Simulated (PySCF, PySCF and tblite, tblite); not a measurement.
# C2H3Cl3: conformers and averaged spectra

Aim: find the conformers of C2H3Cl3 (`ClCC(Cl)Cl`), weigh them, and average their properties.

Computed with tblite 0.8.0 (tight binding) and PySCF 2.14.0 (DFT, with response routines of our own); each step states its level. Atoms count from 0 throughout.

### 1 The molecule as given

8 atoms, charge 0, multiplicity 1; geometry from: MMFF94s geometry.

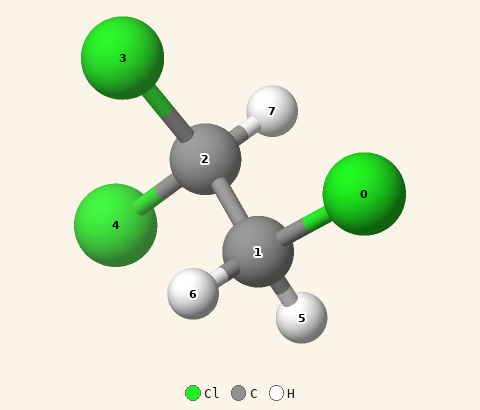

The starting geometry (chlorine green, carbon grey, hydrogen white), atoms numbered.

### 2 GFN2-xTB relaxation, conformer 1

The job: settings as JSON, then the geometry in Å.

```
{"job": {"xc": "GFN2-xTB", "basis": "xTB", "kind": "relax"}, "charge": 0, "multiplicity": 1}
Cl    -1.817200     1.197200     0.098700
C     -0.747600    -0.185200    -0.204700
C      0.694700     0.085200     0.264400
Cl     1.468200     1.355900    -0.740900
Cl     1.654900    -1.410600     0.161200
H     -1.174100    -1.033500     0.355500
H     -0.790200    -0.423000    -1.266800
H      0.720400     0.423400     1.308000
```

Started as:

```bash
$ OMP_NUM_THREADS=1 python ens_run.py task.json out
```

One launch serves the whole session.

Output:

```text
step      E/eV     max force
  0    -529.33456    0.626
  1    -529.34585    0.290
  2    -529.35331    0.192
  3    -529.35578    0.166
  4    -529.35895    0.142
  5    -529.36032    0.144
  6    -529.36150    0.093
  7    -529.36211    0.083
  8    -529.36245    0.047
  9    -529.36262    0.037
 10    -529.36262    0.037
 11    -529.36268    0.030
 12    -529.36277    0.019
 13    -529.36280    0.020
 14    -529.36287    0.017
 15    -529.36290    0.020
 16    -529.36293    0.016
 17    -529.36295    0.015
 18    -529.36297    0.012
 19    -529.36298    0.008
 20    -529.36298    0.007
 21    -529.36299    0.006
 22    -529.36299    0.005
 23    -529.36299    0.004
```

The energy fell by 0.028 eV, and the atoms moved 0.03 Å (root mean square).

**GFN2-xTB relaxation, conformer 2**

The job: settings as JSON, then the geometry in Å.

```
{"job": {"xc": "GFN2-xTB", "basis": "xTB", "kind": "relax"}, "charge": 0, "multiplicity": 1}
Cl    -1.527300     1.022600     1.070100
C     -0.782400    -0.191500     0.003100
C      0.739800    -0.028200    -0.166300
Cl     1.620400    -0.186800     1.356200
Cl     1.144400     1.518600    -0.948000
H     -1.005400    -1.177100     0.443800
H     -1.286900    -0.138100    -0.958200
H      1.106500    -0.810100    -0.825200
```

Output:

```text
step      E/eV     max force
  0    -529.26320    0.666
  1    -529.27378    0.305
  2    -529.27893    0.179
  3    -529.28306    0.232
  4    -529.28785    0.302
  5    -529.29116    0.220
  6    -529.29292    0.107
  7    -529.29391    0.097
  8    -529.29484    0.105
  9    -529.29577    0.119
 10    -529.29648    0.078
 11    -529.29691    0.063
 12    -529.29718    0.045
 13    -529.29740    0.042
 14    -529.29755    0.034
 15    -529.29755    0.034
 16    -529.29760    0.021
 17    -529.29764    0.012
 18    -529.29764    0.011
 19    -529.29766    0.011
 20    -529.29767    0.005
 21    -529.29767    0.003
```

Relaxing gained 0.034 eV and moved the atoms by 0.05 Å on average (rms).

### 3 DFT optimisation, start 1: PBE0-D3(BJ)/def2-SVP

The job: settings as JSON, then the geometry in Å.

```
{"job": {"kind": "geom", "xc": "PBE0", "basis": "def2-SVP", "d3": "d3bj", "grid": 1, "maxiter": 40}, "charge": 0, "multiplicity": 1}
Cl    -1.770056     1.214251     0.101965
C     -0.738084    -0.203600    -0.200515
C      0.673239     0.087863     0.264313
Cl     1.422046     1.347708    -0.739006
Cl     1.633405    -1.408434     0.157288
H     -1.154346    -1.041613     0.359710
H     -0.762464    -0.414961    -1.269727
H      0.705317     0.428199     1.301406
```

Output:

```text
step      E/eV     max force
  0    -39662.84570   0.5563
  1    -39662.85780   0.1527
  2    -39662.85880   0.0227
```

It took 9.6 s on 1 thread of Arm Neoverse V2, shared host; peak memory 0.39 GiB.

The energy fell by 0.013 eV, and the atoms moved 0.03 Å (root mean square).

### 4 DFT optimisation, start 2: PBE0-D3(BJ)/def2-SVP

The job: settings as JSON, then the geometry in Å.

```
{"job": {"kind": "geom", "xc": "PBE0", "basis": "def2-SVP", "d3": "d3bj", "grid": 1, "maxiter": 40}, "charge": 0, "multiplicity": 1}
Cl    -1.443344     1.043253     1.065410
C     -0.775249    -0.213738    -0.003907
C      0.720303    -0.043207    -0.182532
Cl     1.560797    -0.177740     1.378771
Cl     1.090586     1.527710    -0.929264
H     -0.988939    -1.180936     0.452492
H     -1.278678    -0.126799    -0.967444
H      1.123581    -0.819131    -0.838090
```

Output:

```text
step      E/eV     max force
  0    -39662.78460   0.6325
  1    -39662.80185   0.1754
  2    -39662.80492   0.0221
```

It took 9.6 s on 1 thread of Arm Neoverse V2, shared host; peak memory 0.4 GiB.

Gain 0.020 eV; displacement 0.03 Å root mean square.

### 5 Shieldings, conformer 1: PBE0/pcSseg-1

The job: settings as JSON, then the geometry in Å.

```
{"job": {"xc": "PBE0", "basis": "pcSseg-1", "kind": "nmr", "pop": true}, "charge": 0, "multiplicity": 1}
Cl    -1.793929     1.213064     0.078018
C     -0.739078    -0.187589    -0.195056
C      0.680026     0.092936     0.250954
Cl     1.431055     1.372149    -0.715510
Cl     1.605531    -1.425143     0.137278
H     -1.134812    -1.032512     0.384734
H     -0.752616    -0.440481    -1.263504
H      0.712880     0.416990     1.298521
```

Output:

```text
coarse grid: 8904 points
cycle   1  E = -1457.9282196231  dE =  5.027e-01  |g| = 3.983e-01  |ddm| = 2.577e+00
cycle   2  E = -1457.8686128377  dE =  5.961e-02  |g| = 6.574e-01  |ddm| = 1.019e+00
cycle   3  E = -1457.9712621235  dE = -1.026e-01  |g| = 3.547e-02  |ddm| = 6.019e-01
cycle   4  E = -1457.9715311544  dE = -2.690e-04  |g| = 1.678e-02  |ddm| = 6.010e-02
cycle   5  E = -1457.9715913017  dE = -6.015e-05  |g| = 1.998e-03  |ddm| = 1.810e-02
cycle   6  E = -1457.9715919866  dE = -6.849e-07  |g| = 1.049e-03  |ddm| = 3.405e-03
final grid: 73776 points
cycle   7  E = -1457.9985971276  dE = -2.632e-05  |g| = 6.346e-03  |ddm| = 1.580e-02
cycle   8  E = -1457.9985914304  dE =  5.697e-06  |g| = 7.300e-03  |ddm| = 1.025e-02
cycle   9  E = -1457.9986040646  dE = -1.263e-05  |g| = 1.640e-03  |ddm| = 7.166e-03
cycle  10  E = -1457.9986046268  dE = -5.622e-07  |g| = 2.334e-04  |ddm| = 1.737e-03
cycle  11  E = -1457.9986046392  dE = -1.240e-08  |g| = 5.263e-05  |ddm| = 2.272e-04
cycle  12  E = -1457.9986046398  dE = -6.326e-10  |g| = 1.269e-05  |ddm| = 5.747e-05
converged SCF energy = -1457.9986046398

GIAO shielding tensors (ppm)
atom      isotropic    diamagn.    paramagn.     s11        s22        s33       span
  0 Cl     830.242    1145.122    -314.879    651.446    768.450   1070.831    419.386
  1 C      128.522     245.227    -116.704    100.541    130.615    154.412     53.871
  2 C      100.438     243.794    -143.356     59.044    115.475    126.796     67.751
  3 Cl     692.911    1145.083    -452.172    476.080    592.947   1009.706    533.627
  4 Cl     674.167    1145.262    -471.096    394.703    609.429   1018.368    623.664
  5 H       27.688      27.756      -0.067     20.723     29.488     32.855     12.132
  6 H       27.813      27.325       0.488     22.772     28.346     32.321      9.549
  7 H       25.897      27.405      -1.507     21.962     25.908     29.822      7.860
```

Wall time 7.6 s (1 thread of Arm Neoverse V2, shared host); peak memory 0.61 GiB.

Key values: HOMO -8.86 eV, LUMO -0.29 eV; dipole 1.40 D.

### 6 Single-point energy, conformer 1: PBE0/def2-TZVP

Changed since step 5:

```diff
@@ -1,2 +1,2 @@
-{"job": {"xc": "PBE0", "basis": "pcSseg-1", "kind": "nmr", "pop": true}, "charge": 0, "multiplicity": 1}
+{"job": {"xc": "PBE0", "basis": "def2-TZVP", "kind": "sp"}, "charge": 0, "multiplicity": 1}
 Cl    -1.793929     1.213064     0.078018
```

Output:

```text
coarse grid: 8904 points
cycle   1  E = -1458.1040816591  dE =  4.851e-01  |g| = 3.837e-01  |ddm| = 2.169e+00
cycle   2  E = -1458.0502491977  dE =  5.383e-02  |g| = 6.281e-01  |ddm| = 7.459e-01
cycle   3  E = -1458.1422066324  dE = -9.196e-02  |g| = 4.619e-02  |ddm| = 4.201e-01
cycle   4  E = -1458.1426433561  dE = -4.367e-04  |g| = 2.271e-02  |ddm| = 7.216e-02
cycle   5  E = -1458.1427529368  dE = -1.096e-04  |g| = 2.797e-03  |ddm| = 2.337e-02
cycle   6  E = -1458.1427541875  dE = -1.251e-06  |g| = 1.707e-03  |ddm| = 4.823e-03
final grid: 73776 points
cycle   7  E = -1458.1405709980  dE = -3.103e-05  |g| = 6.516e-03  |ddm| = 2.961e-02
cycle   8  E = -1458.1405641970  dE =  6.801e-06  |g| = 7.955e-03  |ddm| = 1.040e-02
cycle   9  E = -1458.1405790218  dE = -1.482e-05  |g| = 1.691e-03  |ddm| = 6.094e-03
cycle  10  E = -1458.1405796139  dE = -5.921e-07  |g| = 2.693e-04  |ddm| = 1.329e-03
cycle  11  E = -1458.1405796300  dE = -1.607e-08  |g| = 6.741e-05  |ddm| = 2.483e-04
cycle  12  E = -1458.1405796309  dE = -9.877e-10  |g| = 1.817e-05  |ddm| = 5.832e-05
converged SCF energy = -1458.1405796309
```

It took 6.3 s on 1 thread of Arm Neoverse V2, shared host; peak memory 0.74 GiB.

Key values: HOMO -8.75 eV, LUMO -0.24 eV; dipole 1.29 D.

### 7 Shieldings, conformer 2: PBE0/pcSseg-1

The job: settings as JSON, then the geometry in Å.

```
{"job": {"xc": "PBE0", "basis": "pcSseg-1", "kind": "nmr", "pop": false}, "charge": 0, "multiplicity": 1}
Cl    -1.496100     1.031584     1.065740
C     -0.772637    -0.191354     0.012294
C      0.720254    -0.022746    -0.167242
Cl     1.584233    -0.203135     1.371460
Cl     1.108733     1.518695    -0.954947
H     -0.968524    -1.180488     0.450167
H     -1.258155    -0.127069    -0.971984
H      1.091254    -0.816075    -0.830052
```

Output:

```text
coarse grid: 8904 points
cycle   1  E = -1457.9228944347  dE =  5.169e-01  |g| = 4.079e-01  |ddm| = 2.569e+00
cycle   2  E = -1457.8583383292  dE =  6.456e-02  |g| = 6.801e-01  |ddm| = 1.109e+00
cycle   3  E = -1457.9692938678  dE = -1.110e-01  |g| = 3.905e-02  |ddm| = 6.478e-01
cycle   4  E = -1457.9696218534  dE = -3.280e-04  |g| = 1.969e-02  |ddm| = 7.086e-02
cycle   5  E = -1457.9697072423  dE = -8.539e-05  |g| = 2.329e-03  |ddm| = 2.093e-02
cycle   6  E = -1457.9697083143  dE = -1.072e-06  |g| = 9.590e-04  |ddm| = 3.602e-03
final grid: 73776 points
cycle   7  E = -1457.9964923280  dE = -2.618e-05  |g| = 6.495e-03  |ddm| = 1.547e-02
cycle   8  E = -1457.9964859649  dE =  6.363e-06  |g| = 7.623e-03  |ddm| = 1.045e-02
cycle   9  E = -1457.9964997800  dE = -1.382e-05  |g| = 1.630e-03  |ddm| = 7.300e-03
cycle  10  E = -1457.9965003333  dE = -5.534e-07  |g| = 2.503e-04  |ddm| = 1.785e-03
cycle  11  E = -1457.9965003478  dE = -1.451e-08  |g| = 5.388e-05  |ddm| = 2.339e-04
cycle  12  E = -1457.9965003485  dE = -6.544e-10  |g| = 1.384e-05  |ddm| = 5.957e-05
converged SCF energy = -1457.9965003485

GIAO shielding tensors (ppm)
atom      isotropic    diamagn.    paramagn.     s11        s22        s33       span
  0 Cl     884.032    1144.887    -260.855    751.432    819.966   1080.698    329.265
  1 C      125.319     245.386    -120.067    105.400    128.082    142.476     37.076
  2 C      100.032     243.828    -143.796     64.648    114.615    120.831     56.183
  3 Cl     687.335    1145.020    -457.684    378.928    652.828   1030.251    651.323
  4 Cl     687.001    1145.017    -458.017    378.135    652.504   1030.364    652.229
  5 H       27.640      27.638       0.002     22.063     26.797     34.061     11.999
  6 H       27.639      27.635       0.004     22.065     26.795     34.057     11.991
  7 H       25.469      27.713      -2.245     21.142     24.828     30.436      9.294
```

Run time: 6.4 s. Hardware: 1 thread of Arm Neoverse V2, shared host; peak memory 0.62 GiB.

In short: HOMO -8.77 eV, LUMO -0.41 eV; dipole 2.88 D.

### 8 Single-point energy, conformer 2: PBE0/def2-TZVP

Changed since step 7:

```diff
@@ -1,2 +1,2 @@
-{"job": {"xc": "PBE0", "basis": "pcSseg-1", "kind": "nmr", "pop": false}, "charge": 0, "multiplicity": 1}
+{"job": {"xc": "PBE0", "basis": "def2-TZVP", "kind": "sp"}, "charge": 0, "multiplicity": 1}
 Cl    -1.496100     1.031584     1.065740
```

Output:

```text
coarse grid: 8904 points
cycle   1  E = -1458.0978779006  dE =  5.000e-01  |g| = 3.951e-01  |ddm| = 2.167e+00
cycle   2  E = -1458.0387112284  dE =  5.917e-02  |g| = 6.535e-01  |ddm| = 8.771e-01
cycle   3  E = -1458.1396913881  dE = -1.010e-01  |g| = 4.990e-02  |ddm| = 4.642e-01
cycle   4  E = -1458.1401677267  dE = -4.763e-04  |g| = 2.783e-02  |ddm| = 9.226e-02
cycle   5  E = -1458.1403395375  dE = -1.718e-04  |g| = 3.486e-03  |ddm| = 3.146e-02
cycle   6  E = -1458.1403420357  dE = -2.498e-06  |g| = 1.554e-03  |ddm| = 5.818e-03
final grid: 73776 points
cycle   7  E = -1458.1380639887  dE = -3.236e-05  |g| = 6.307e-03  |ddm| = 2.881e-02
cycle   8  E = -1458.1380575605  dE =  6.428e-06  |g| = 7.720e-03  |ddm| = 1.016e-02
cycle   9  E = -1458.1380714062  dE = -1.385e-05  |g| = 1.664e-03  |ddm| = 5.839e-03
cycle  10  E = -1458.1380719857  dE = -5.795e-07  |g| = 2.596e-04  |ddm| = 1.324e-03
cycle  11  E = -1458.1380720010  dE = -1.531e-08  |g| = 6.520e-05  |ddm| = 2.671e-04
cycle  12  E = -1458.1380720019  dE = -9.136e-10  |g| = 1.998e-05  |ddm| = 5.803e-05
converged SCF energy = -1458.1380720019
```

Run time: 6.5 s. Hardware: 1 thread of Arm Neoverse V2, shared host; peak memory 0.73 GiB.

Key values: HOMO -8.69 eV, LUMO -0.35 eV; dipole 2.67 D.

### 9 The ensemble: properties at PBE0/pcSseg-1

The job: settings as JSON, then the geometry in Å.

```
{"job": {"study": "conf", "smiles": "ClCC(Cl)Cl", "search": {"seed": 2033, "n_embed": 90, "ff_keep": 14, "window": 4.0, "nmax": 5, "temps": [250, 273.15, 298.15, 323.15, 373.15], "t_ref": 298.15, "order": 0.002, "geom": true}, "level": {"nmr": {"xc": "PBE0", "basis": "pcSseg-1"}, "sp": {"xc": "PBE0", "basis": "def2-TZVP"}}, "kind": "conf"}, "charge": 0, "multiplicity": 1}
Cl    -1.793929     1.213064     0.078018
C     -0.739078    -0.187589    -0.195056
C      0.680026     0.092936     0.250954
Cl     1.431055     1.372149    -0.715510
Cl     1.605531    -1.425143     0.137278
H     -1.134812    -1.032512     0.384734
H     -0.752616    -0.440481    -1.263504
H      0.712880     0.416990     1.298521
```

Output:

```text
conformer  sym    E(xTB)   E(DFT)   G(298.15 K)  weight  dipole/D
    1     C1      0.000    0.000    0.000   0.9612    1.291
    2     Cs      1.634    1.449    1.901   0.0388    2.668

mean shielding (ppm) by class
class atoms           250 K   273.15 K   298.15 K   323.15 K   373.15 K
  0 Cl 0            831.609    831.952    832.331    832.713    833.458
  1 C  1            128.441    128.421    128.398    128.375    128.331
  2 C  2            100.428    100.425    100.422    100.419    100.414
  3 Cl 3,4          683.631    683.654     683.68    683.706    683.756
  4 H  5,6           27.748     27.747     27.746     27.746     27.744
  5 H  7             25.886     25.884     25.881     25.878     25.872
```

The search (ETKDG and KDG, MMFF94s, GFN2-xTB) embedded 90 structures, kept 2 distinct ones after the force field and 2 after xTB; 2 were carried on (window 4.0 kcal/mol at the search's own energies). Energies: PBE0/def2-TZVP with D3(BJ).

The conformers at 298 K:

```csv
no.,group,mirror pair,ΔE xTB,ΔE DFT,ΔG,weight (%),μ (D),Cl0–C1–C2–Cl3 (°),"A, B, C (GHz)"
1,C1,yes,0.00,0.00,0.00,96.1,1.29,-65,"3.56, 1.48, 1.08"
2,Cs,no,1.63,1.45,1.90,3.9,2.67,63,"2.71, 1.94, 1.34"
```

Energies in kcal/mol. ΔG holds xTB vibrations and rotation, symmetry numbers and mirror pairs.

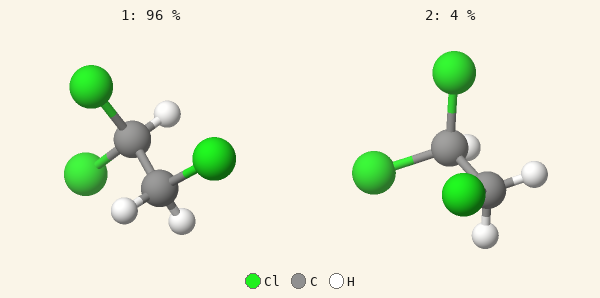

The conformers with their weights.

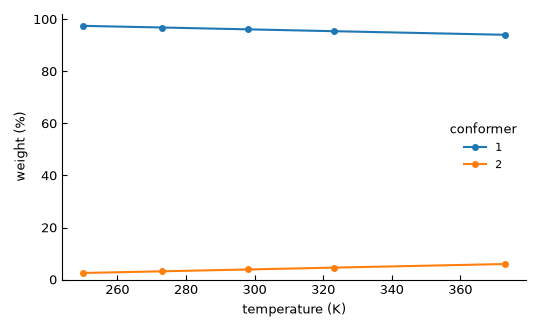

Weights against temperature.

How the weights hang on the way they are made:

| scheme | 1 | 2 | mean μ (D) |
| --- | --- | --- | --- |
| DFT free energy | 96 | 4 | 1.34 |
| DFT energy, symmetry counted | 96 | 4 | 1.35 |
| DFT energy alone | 92 | 8 | 1.40 |
| xTB energy, symmetry counted | 97 | 3 | 1.33 |
| xTB free energy | 97 | 3 | 1.33 |
| lowest conformer only | 100 | 0 | 1.29 |
| equal weights | 50 | 50 | 1.98 |
| conformers found from three starts alone | 100 | 0 | 1.29 |

Shifts against references run at the same level (¹H TMS 31.27, ³⁵Cl HCl 943, ¹³C TMS 184.4 ppm of shielding), by class of atoms, at 298 K:

| atoms | environment | no. 1 | no. 2 | average |
| --- | --- | --- | --- | --- |
| C2 | sp3 CH bonded to 2 Cl | 84.0 | 84.4 | 84.0 |
| C1 | sp3 CH2 bonded to Cl | 55.9 | 59.1 | 56.0 |
| H7 | hydrogen on an sp3 CH bonded to 2 Cl | 5.37 | 5.80 | 5.39 |
| H5, H6 | hydrogen on an sp3 CH2 bonded to Cl | 3.52 | 3.63 | 3.52 |
| Cl3, Cl4 | chlorine bonded to C | 260 | 256 | 260 |
| Cl0 | chlorine bonded to C | 113 | 59 | 111 |

Effective distances for nuclear Overhauser effects, ⟨r⁻⁶⟩^(−1/6) over all pairs of two classes (Å): H5···H7 2.69.

### 10 Shieldings, conformer 1: PBE0/pcSseg-1 in cyclohexane

The job: settings as JSON, then the geometry in Å.

```
{"job": {"xc": "PBE0", "basis": "pcSseg-1", "solvent": "cyclohexane", "kind": "nmr", "pop": false}, "charge": 0, "multiplicity": 1}
Cl    -1.793929     1.213064     0.078018
C     -0.739078    -0.187589    -0.195056
C      0.680026     0.092936     0.250954
Cl     1.431055     1.372149    -0.715510
Cl     1.605531    -1.425143     0.137278
H     -1.134812    -1.032512     0.384734
H     -0.752616    -0.440481    -1.263504
H      0.712880     0.416990     1.298521
```

Output:

```text
coarse grid: 8904 points
cycle   1  E = -1457.9327129138  dE =  4.983e-01  |g| = 3.908e-01  |ddm| = 2.575e+00
cycle   2  E = -1457.8811456995  dE =  5.157e-02  |g| = 6.259e-01  |ddm| = 9.433e-01
cycle   3  E = -1457.9739111075  dE = -9.277e-02  |g| = 3.329e-02  |ddm| = 5.493e-01
cycle   4  E = -1457.9741467639  dE = -2.357e-04  |g| = 1.569e-02  |ddm| = 5.545e-02
cycle   5  E = -1457.9741984217  dE = -5.166e-05  |g| = 1.716e-03  |ddm| = 1.678e-02
cycle   6  E = -1457.9741989334  dE = -5.117e-07  |g| = 8.128e-04  |ddm| = 2.755e-03
final grid: 73776 points
cycle   7  E = -1458.0011929889  dE = -2.658e-05  |g| = 6.244e-03  |ddm| = 1.565e-02
cycle   8  E = -1458.0011880241  dE =  4.965e-06  |g| = 6.984e-03  |ddm| = 9.874e-03
cycle   9  E = -1458.0011996216  dE = -1.160e-05  |g| = 1.582e-03  |ddm| = 6.737e-03
cycle  10  E = -1458.0012001424  dE = -5.208e-07  |g| = 2.023e-04  |ddm| = 1.580e-03
cycle  11  E = -1458.0012001515  dE = -9.076e-09  |g| = 5.064e-05  |ddm| = 1.888e-04
cycle  12  E = -1458.0012001521  dE = -5.775e-10  |g| = 1.159e-05  |ddm| = 5.105e-05
converged SCF energy = -1458.0012001521

GIAO shielding tensors (ppm)
atom      isotropic    diamagn.    paramagn.     s11        s22        s33       span
  0 Cl     837.140    1145.228    -308.088    661.177    776.258   1073.985    412.808
  1 C      128.572     245.254    -116.682    100.450    130.679    154.586     54.135
  2 C      100.203     243.901    -143.698     58.989    115.365    126.255     67.266
  3 Cl     699.623    1145.174    -445.551    484.699    600.962   1013.208    528.509
  4 Cl     677.893    1145.314    -467.421    398.223    614.684   1020.772    622.549
  5 H       27.541      27.548      -0.007     20.537     29.314     32.772     12.235
  6 H       27.689      27.169       0.520     22.602     28.236     32.230      9.628
  7 H       25.750      27.196      -1.446     21.837     25.712     29.703      7.867
```

Run time: 6.7 s. Hardware: 1 thread of Arm Neoverse V2, shared host; peak memory 0.77 GiB.

This run: HOMO -8.81 eV, LUMO -0.21 eV; dipole 1.59 D.

### 11 Single-point energy, conformer 1: PBE0/def2-TZVP in cyclohexane

Changed since step 10:

```diff
@@ -1,2 +1,2 @@
-{"job": {"xc": "PBE0", "basis": "pcSseg-1", "solvent": "cyclohexane", "kind": "nmr", "pop": false}, "charge": 0, "multiplicity": 1}
+{"job": {"xc": "PBE0", "basis": "def2-TZVP", "solvent": "cyclohexane", "kind": "sp"}, "charge": 0, "multiplicity": 1}
 Cl    -1.793929     1.213064     0.078018
```

Output:

```text
coarse grid: 8904 points
cycle   1  E = -1458.1083314209  dE =  4.810e-01  |g| = 3.764e-01  |ddm| = 2.167e+00
cycle   2  E = -1458.0624445605  dE =  4.589e-02  |g| = 5.956e-01  |ddm| = 6.782e-01
cycle   3  E = -1458.1447415536  dE = -8.230e-02  |g| = 4.312e-02  |ddm| = 3.809e-01
cycle   4  E = -1458.1451254469  dE = -3.839e-04  |g| = 2.106e-02  |ddm| = 6.480e-02
cycle   5  E = -1458.1452186641  dE = -9.322e-05  |g| = 2.323e-03  |ddm| = 2.045e-02
cycle   6  E = -1458.1452194914  dE = -8.274e-07  |g| = 1.398e-03  |ddm| = 3.387e-03
final grid: 73776 points
cycle   7  E = -1458.1430256712  dE = -3.132e-05  |g| = 6.406e-03  |ddm| = 2.931e-02
cycle   8  E = -1458.1430197207  dE =  5.950e-06  |g| = 7.613e-03  |ddm| = 9.589e-03
cycle   9  E = -1458.1430333605  dE = -1.364e-05  |g| = 1.616e-03  |ddm| = 5.649e-03
cycle  10  E = -1458.1430338955  dE = -5.349e-07  |g| = 2.325e-04  |ddm| = 1.180e-03
cycle  11  E = -1458.1430339069  dE = -1.145e-08  |g| = 6.743e-05  |ddm| = 1.876e-04
cycle  12  E = -1458.1430339079  dE = -1.009e-09  |g| = 1.529e-05  |ddm| = 5.305e-05
cycle  13  E = -1458.1430339080  dE = -5.366e-11  |g| = 2.798e-06  |ddm| = 1.712e-05
converged SCF energy = -1458.1430339080
```

Run time: 7.3 s. Hardware: 1 thread of Arm Neoverse V2, shared host; peak memory 0.74 GiB.

Key values: HOMO -8.70 eV, LUMO -0.17 eV; dipole 1.49 D.

[end of part 1 of 3]
